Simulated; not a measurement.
# Density-of-states calculation, with input and output: AlO$_{4}$F

- system: AlO$_{4}$F (P1, 12 atoms in the cell)
- method: DFT with LDA, PAW plane waves, no spin polarisation

The structure is a generated one, with these elements put on the sites of a known structure type; it need not be a known phase. Figures and captions count atoms from 1; the log counts them from 0 in places.

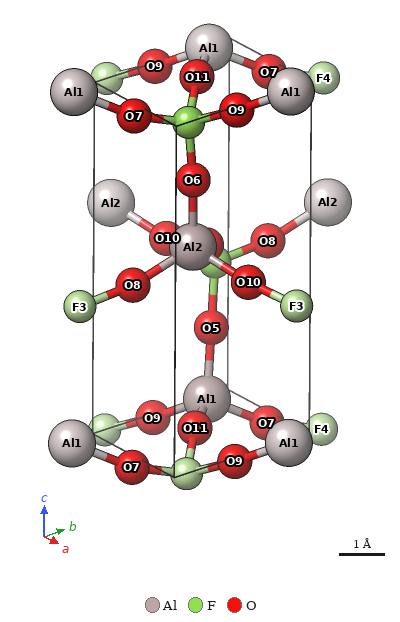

*The structure (ball-and-stick view of the cell of the calculation, seen slightly off an axis; neighbours outside the cell are drawn fainter; atoms are numbered from 1 in the order of the input).*

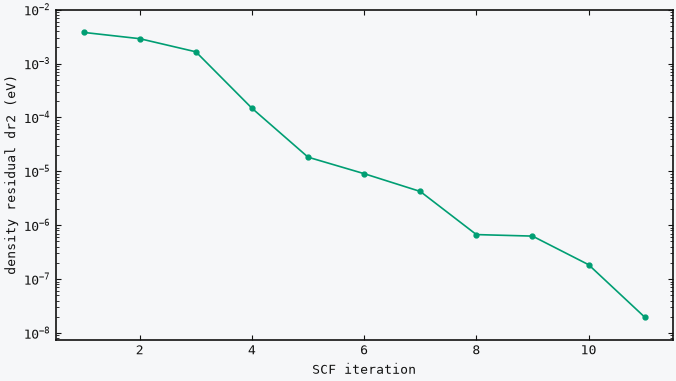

*Convergence of the self-consistent field: density residual dr2 against the SCF iteration.*

The residual falls at every step.

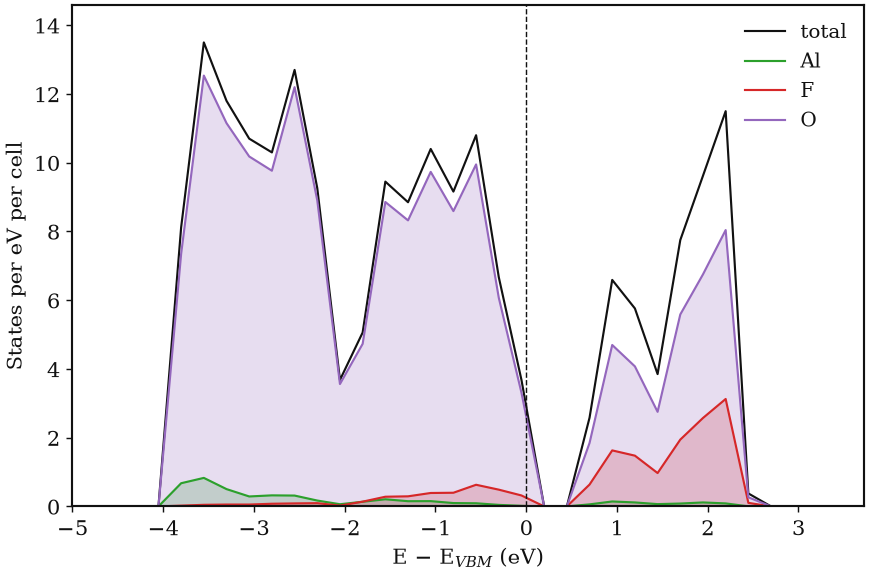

*Density of states (projected on Löwdin-orthogonalised atomic shells), with energies from the valence-band top.*

There is a gap of 0.72 eV on the k-point mesh.

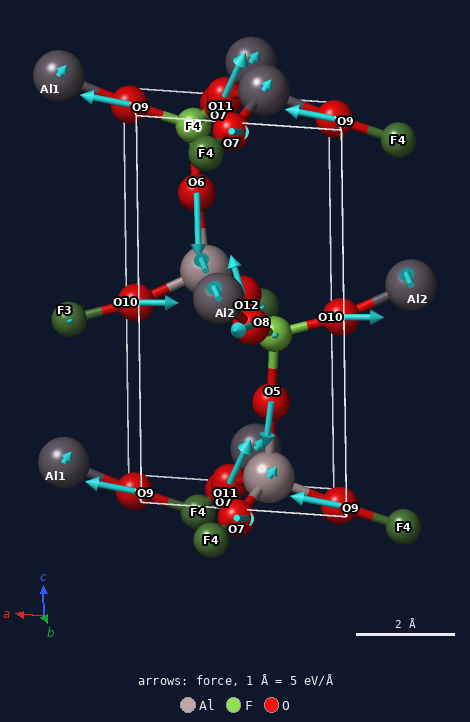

*Forces on the atoms as teal arrows (ball-and-stick view of the cell of the calculation, seen at an oblique angle; neighbours outside the cell are drawn fainter; atoms are numbered from 1 in the order of the input); the smallest are left out.*

The largest act on O6 (6.72 eV/Å); O11 (5.87 eV/Å); O8 (5.74 eV/Å); O9 (5.24 eV/Å), among others. The geometry is not a stationary point of this energy.

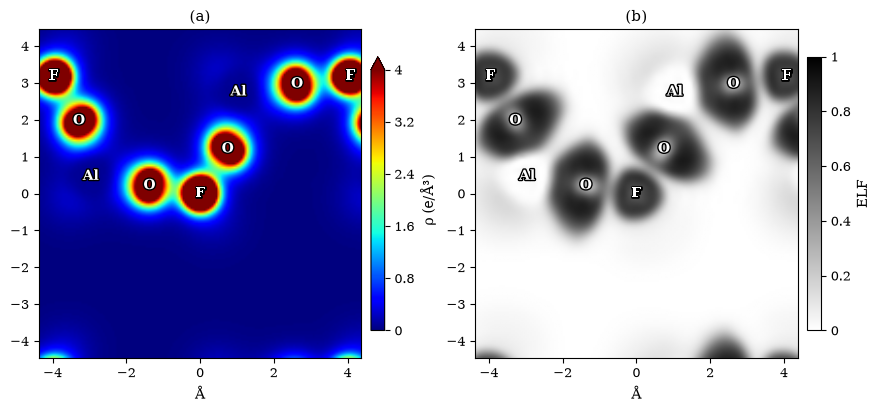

*(a) valence electron density; (b) ELF on the (110) plane of the conventional cell.*

Atoms in the plane: Al, F and O. O–F (1.39 Å): ρ is about 2 e/Å³ halfway; the ELF peaks at about 0.80 between the atoms. Al–O (1.54 Å): ρ is about 1 e/Å³ halfway; the ELF is about 0.65 at the midpoint. O–F (1.39 Å): the density is about 2 e/Å³ at the midpoint; the ELF peaks at about 0.80 between the atoms. O–F (1.46 Å): ρ at the midpoint is about 1.6 e/Å³; the ELF peaks at about 0.80 between the atoms. Al–O (1.61 Å): ρ at the midpoint is about 0.86 e/Å³; the ELF is about 0.65 at the midpoint. The density dies away to nearly zero in the voids. In a PAW calculation such maps are meaningful between the atoms, not at the nuclei.

The input and output of the run follow.

## Input
```yaml
crystal:
  lattice:
    - [4.69198989, -0.01212058, 0.03488388]
    - [-2.32751881, 4.24893777, 0.05001276]
    - [0.05700105, 0.12652365, 8.04646548]
  atoms:
    - { symbol: Al, position: [0.353395, 0.633276, 0.062705] }
    - { symbol: Al, position: [0.630595, 0.353371, 0.566256] }
    - { symbol: F, position: [0.322316, 0.704686, 0.439449] }
    - { symbol: F, position: [0.679004, 0.286104, 0.934823] }
    - { symbol: O, position: [0.339658, 0.670576, 0.259927] }
    - { symbol: O, position: [0.668625, 0.328632, 0.764046] }
    - { symbol: O, position: [0.53401, 0.970264, 0.974712] }
    - { symbol: O, position: [0.455012, 0.016734, 0.477413] }
    - { symbol: O, position: [0.999048, 0.448476, 0.988946] }
    - { symbol: O, position: [0.986171, 0.549536, 0.484636] }
    - { symbol: O, position: [0.532577, 0.435376, 0.027391] }
    - { symbol: O, position: [0.465961, 0.553816, 0.525462] }
kpoints:
  mp_grid: { grid: [5, 4, 3], shift: [0.0, 0.5, 0.5] }
magnetization:
  spin_polarized: false
scf:
  occupations: { method: fermi_dirac }
  lower_state_search: "off"
  max_iter: 200
hamiltonian:
  pseudopotentials: { kind: paw }
  xc: lda
basis:
  ecutwfc: 420
  fft_grid_basis: typed
output:
  forces: true
  stress: true
  eigenvalues: true
  populations: true
  elf: true
  write_potential: true
  volumetric_format: npy
  dos:
    e_range: [-12, 8]
    de: 0.05
    projected: { site_lists: { Al: [Al], F: [F], O: [O] } }
  write_density: true
checkpoint:
  read: saved_state
```

Launch command:
```bash
dft run input.yaml --threads 1 --pin off --max-ram 2560MiB --backend cpu --events-out ev --progress --plain --runs-dir out
```

## Log
```
Engine: dft, aarch64-unknown-linux-gnu
Pseudopotentials: kind: paw
Pseudopotential: Al, paw, valence charge 3, recommended cutoff 420 eV (normal), Al.paw
Pseudopotential: F, paw, valence charge 7, recommended cutoff 420 eV (normal), F.paw
Pseudopotential: O, paw, valence charge 6, recommended cutoff 420 eV (normal), O.paw
Functional definition: SPW92
  exchange = slater_x
  correlation = pw_c
Crystal: 12 atoms, lattice volume = 160.139 Å³
Basis set: ecut = 420 eV, 3111 PW (Γ)
Bands: 46, of which v1, the nominal top of the filled ones, is band 34 counted from 1 (33 counted from 0)
Symmetry: 1 space group operations
Space group: P1 (ITA 1), of the structure as read, at distance tolerance 5.4e-5 Å
k-points: 30 of 60 (time reversal used)
Non-local potential: Al, projectors of the file, l = 0: 2, l = 1: 2, l = 2: 1
Non-local potential: F, projectors of the file, l = 0: 2, l = 1: 2, l = 2: 1
Non-local potential: O, projectors of the file, l = 0: 2, l = 1: 2, l = 2: 1
PAW form: soft (Blöchl's): semilocal exchange-correlation on the pseudo side does not see the compensation charge
PAW frozen core: Al, regenerated for the run's functional, and the local potential with it (the file was generated under x = pbe(κ = 0.804, μ = 0.2195149727645171), c = pbe(β = 0.06672455060314922))
PAW frozen core: F, regenerated for the run's functional, and the local potential with it (the file was generated under x = pbe(κ = 0.804, μ = 0.2195149727645171), c = pbe(β = 0.06672455060314922))
PAW frozen core: O, regenerated for the run's functional, and the local potential with it (the file was generated under x = pbe(κ = 0.804, μ = 0.2195149727645171), c = pbe(β = 0.06672455060314922))
PAW one-centre angular grid: Al, 110 points (default); XC on 64 Gauss nodes
PAW one-centre angular grid: F, 110 points (default); XC on 64 Gauss nodes
PAW one-centre angular grid: O, 110 points (default); XC on 64 Gauss nodes
Initial density: read from a saved state, or passed on in memory by an earlier SCF of this step, an earlier step, the calling program or the single point that the run made first
Initial wavefunctions: pseudopotential atomic-orbital guess
Functional: x = slater, c = lda
iter 1 solved again at ethr=5.75e-6 eV; its pass at ethr=3.10e-3 eV (dr2=3.91e-3 eV) is discarded
SCF iter   1: F=—  HF=-7006.953106 eV  |F-HF|=—  |Δ(HF+E_count)|=         —  Δρ=4.70e-3  dr2=3.78e-3  ethr=5.75e-6  ⟨swp⟩=2.0  Hψ=8607  notcnv=0
preconditioner: auto → Resta (q_TF=auto, 2.365 Å⁻¹)  ε∞=3.9  [insulator: Δε(μ)=0.726 eV  Ē_g=13.719 eV  σ=0.100 eV  W_gap=0.95  n_scr=36 (ndim 8)  ℏωp=23.5 eV  f_vac=0.292  D(μ)=0.35/eV (n_scr^D=0)  ε∞_Penn≈3.9]
SCF iter   2: F=—  HF=-7006.975634 eV  |F-HF|=—  |Δ(HF+E_count)|=   2.25e-2  Δρ=2.68e-3  dr2=2.89e-3  ethr=5.56e-6  ⟨swp⟩=2.4  Hψ=2126  notcnv=0
SCF iter   3: F=—  HF=-7006.980252 eV  |F-HF|=—  |Δ(HF+E_count)|=   4.62e-3  Δρ=1.76e-3  dr2=1.65e-3  ethr=4.25e-6  ⟨swp⟩=2.6  Hψ=2098  notcnv=0
SCF iter   4: F=—  HF=-7006.983112 eV  |F-HF|=—  |Δ(HF+E_count)|=   2.86e-3  Δρ=3.90e-4  dr2=1.48e-4  ethr=2.43e-6  ⟨swp⟩=1.0  Hψ=1380  notcnv=0
SCF iter   5: F=—  HF=-7006.983189 eV  |F-HF|=—  |Δ(HF+E_count)|=   7.74e-5  Δρ=9.77e-5  dr2=1.83e-5  ethr=2.17e-7  ⟨swp⟩=1.0  Hψ=1380  notcnv=0
SCF iter   6: F=—  HF=-7006.983191 eV  |F-HF|=—  |Δ(HF+E_count)|=   2.09e-6  Δρ=6.64e-5  dr2=9.04e-6  ethr=2.70e-8  ⟨swp⟩=1.0  Hψ=1381  notcnv=0
SCF iter   7: F=—  HF=-7006.983195 eV  |F-HF|=—  |Δ(HF+E_count)|=   3.89e-6  Δρ=4.74e-5  dr2=4.23e-6  ethr=1.33e-8  ⟨swp⟩=1.0  Hψ=1380  notcnv=0
SCF iter   8: F=—  HF=-7006.983196 eV  |F-HF|=—  |Δ(HF+E_count)|=   9.41e-7  Δρ=1.88e-5  dr2=6.70e-7  ethr=6.21e-9  ⟨swp⟩=1.0  Hψ=1380  notcnv=0
SCF iter   9: F=—  HF=-7006.983197 eV  |F-HF|=—  |Δ(HF+E_count)|=   8.74e-7  Δρ=2.17e-5  dr2=6.28e-7  ethr=9.86e-10  ⟨swp⟩=2.0  Hψ=1932  notcnv=0
SCF iter  10: F=—  HF=-7006.983197 eV  |F-HF|=—  |Δ(HF+E_count)|=   6.17e-8  Δρ=1.15e-5  dr2=1.85e-7  ethr=9.24e-10  ⟨swp⟩=2.6  Hψ=2078  notcnv=0
SCF iter  11: F=-7006.983197 eV  HF=-7006.983197 eV  |F-HF|=1.82e-8  |Δ(HF+E_count)|=   1.87e-8  Δρ=3.66e-6  dr2=1.97e-8  ethr=1.47e-10  ⟨swp⟩=7.4  Hψ=7317  notcnv=0
SCF 1 converged in 11 iterations: F = -7006.983197 eV  dr2 = 1.97e-8
  greatest PAW one-centre occupation: 0.982 electrons in one spin orbital (limit 2), on the F atom at site 3 (counted from 0), in its partial waves of l = 0
SCF converged after 11 iterations
Free energy (F): -7006.983197 eV
Harris-Foulkes:  -7006.983197 eV  (|F-HF|=1.82e-8)
Internal energy: -7006.963352 eV  (E = F + TS)
E sigma→0 (E₀):  -7006.973275 eV
Entropy (-TS):   -0.019845 eV (-1.654 meV/atom)
Fermi energy:    1.367507 eV
--- Per-component energies (eV) ---
  E_band       = -587.353349
  E_kinetic    = 1902.497304
  E_local      = -6782.124942  (includes V_loc(G=0)·N_el)
  E_nonlocal   = 581.611940
  E_hartree    = 2577.931743
  E_xc         = -818.103275
  E_vxc        = -1009.922842  (∫ρ·V_xc dr)
  E_paw        = -2438.319459  (= ΣΔE_a)
  E_vpaw       = -435.303228  (= ΣTr[D̂ρ^β])
  E_aug_tail   = 0.023631  (compensation charges beyond the density's cutoff)
  E_ewald      = -2031.593603
  E_core_change = 1.113308  (= ΣΔE_core)
  E_smearing   = -0.019845  (= −TS)
  E_closure    = -0.000000  (closes the sum)
  Σ components = -7006.983197   (vs F -7006.983197, Δ=0.00e0)
--- Forces (eV/Å), atoms counted from 1 ---
  atom   1  Al    -0.77998654    -0.18039439     1.19152605
  atom   2  Al     2.13220746    -2.70090574     1.33424332
  atom   3  F     -0.24978536    -0.03921160    -0.48309646
  atom   4  F     -0.23954667    -0.17068230     0.03639179
  atom   5  O      0.98793080    -0.69897120    -4.83849256
  atom   6  O     -0.75193330     1.14359211    -6.57636381
  atom   7  O      0.75339869    -4.79052845    -0.71289610
  atom   8  O     -0.80461974     5.68204686     0.13045943
  atom   9  O      4.63635810     2.22712570     1.00601473
  atom  10  O     -4.24499840    -1.43881717     0.01918968
  atom  11  O     -2.97050441     1.32159885     4.88858948
  atom  12  O      1.53134027    -0.35473099     4.00441160
  max |Σ_I F_I| component: 1.39e-4 eV/Å
--- Stress (GPa, compression-positive) ---
       57.322424      -2.193640       1.513202
       -2.193639      57.556083      -0.887752
        1.513202      -0.887752      55.669592
  P = ⅓ Tr σ = 56.8494 GPa (568.494 kbar)
--- Band table (eV; the first three rows and the last of 30) ---
  k-point 0: bands = ["-32.4955", "-32.1704", "-19.4672", "-19.4318", "-19.2043", "-18.7518", "-18.2715", "-18.0923", "-15.5596", "-14.7896", "-11.6194", "-11.1126", "-10.9552", "-10.9017", "-10.7832", "-10.7660", "-2.7287", "-2.5233", "-2.3650", "-2.2990", "-2.1352", "-1.8999", "-1.6690", "-1.5377", "-1.3578", "-1.0985", "-0.8095", "-0.5420", "-0.0925", "0.0063", "0.4596", "0.5662", "0.7127", "0.9541", "1.8821", "2.2971", "2.5231", "2.6701", "2.9321", "3.1832", "6.8885", "8.7176", "10.1843", "11.4138", "12.3855", "12.7457"]
  k-point 1: bands = ["-32.4955", "-32.1704", "-19.4619", "-19.4362", "-19.1938", "-18.7546", "-18.2701", "-18.1240", "-15.2604", "-15.1076", "-11.4054", "-11.2598", "-10.9673", "-10.8836", "-10.8135", "-10.7693", "-2.5582", "-2.4904", "-2.4035", "-2.2740", "-2.1796", "-2.0733", "-1.7247", "-1.5095", "-1.4750", "-1.1771", "-0.5513", "-0.3953", "-0.0432", "0.1435", "0.2893", "0.4425", "0.5713", "0.9270", "1.9141", "2.4136", "2.5452", "2.6391", "2.9644", "3.1373", "7.4048", "7.7392", "11.2235", "11.3768", "12.2875", "12.6273"]
  k-point 2: bands = ["-32.4955", "-32.1704", "-19.4688", "-19.4302", "-19.2047", "-18.7479", "-18.2723", "-18.0973", "-15.5471", "-14.8014", "-11.6078", "-11.1435", "-10.9408", "-10.8792", "-10.8079", "-10.7571", "-2.7424", "-2.5321", "-2.3446", "-2.3071", "-2.0863", "-1.8755", "-1.7573", "-1.5073", "-1.3724", "-1.1129", "-0.7962", "-0.5325", "-0.0647", "0.0203", "0.4453", "0.5512", "0.6727", "0.9787", "1.8777", "2.2785", "2.5158", "2.7424", "2.8971", "3.1801", "6.9055", "8.6653", "10.2383", "11.4176", "12.3192", "12.7854"]
  k-point 29: bands = ["-32.4926", "-32.1667", "-19.4793", "-19.4499", "-19.2131", "-18.9452", "-18.5093", "-18.0233", "-14.9317", "-14.4335", "-11.9685", "-11.4348", "-10.9377", "-10.8872", "-10.8093", "-10.6090", "-2.7163", "-2.6216", "-2.3879", "-2.2513", "-2.1026", "-1.8820", "-1.6805", "-1.5136", "-1.2255", "-1.1363", "-0.7892", "-0.4995", "-0.3533", "-0.0529", "0.0669", "0.1902", "0.4317", "0.9301", "1.8960", "2.1007", "2.6377", "2.9119", "3.1175", "3.3010", "8.1552", "9.3471", "10.4256", "10.9997", "11.3483", "12.4033"]
--- Löwdin populations: 12 sites ---
  site symbol       q [e]
     0     Al      1.6585
     1     Al      1.6459
     2      F      6.3123
     3      F      6.2942
     4      O      6.4974
     5      O      6.4576
     6      O      6.4171
     7      O      6.4002
     8      O      6.4477
     9      O      6.4510
    10      O      6.4766
    11      O      6.4496
  spilling = 0.007234 (of n_electrons = 68.000000)
```

## Results in brief

- outcome: converged
- space group (tolerance 0.01 Å): P1 (1)
- electrons treated: 68
- free energy: −7006.9832 eV
- Fermi energy: 1.368 eV
- pressure: 56.85 GPa
- electronic character: gap of 0.72 eV
- largest force (length of the vector): 6.717 eV/Å
- hardware: 1 thread of Arm Neoverse V1, 24 GiB of memory available, shared host
- wall time: 35 s
- peak memory: 0.42 GiB

The cell is under a pressure of 57 GPa at this level, so it is not at its equilibrium volume.
